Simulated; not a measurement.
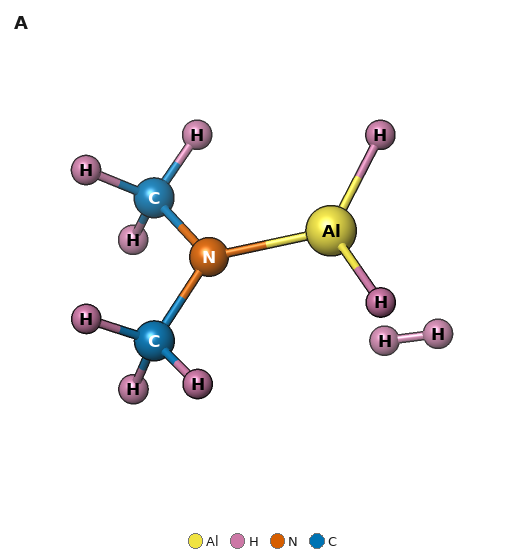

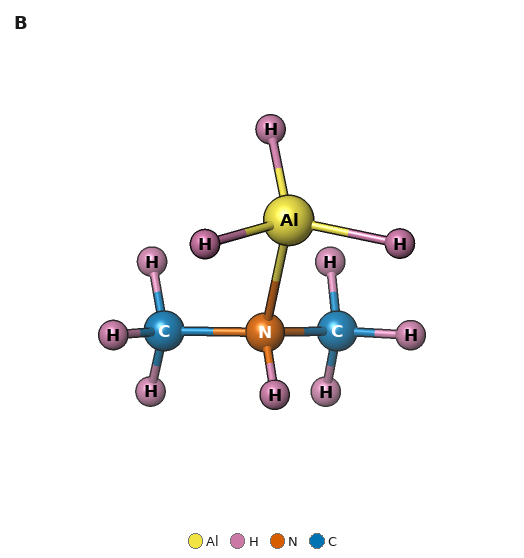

2 stationary structures of one formula. Geometries: PBE0-D4/def2-TZVP. Electronic energies: CCSD(T)/CBS (MP2 limit from def2-TZVPP and def2-QZVPP plus CCSD(T) − MP2), without zero-point energy. Each is one conformer, not always the lowest.

> Rank them by energy, lowest first.

B is lowest (a minimum); A lies 14.8 kcal/mol above it (a minimum).
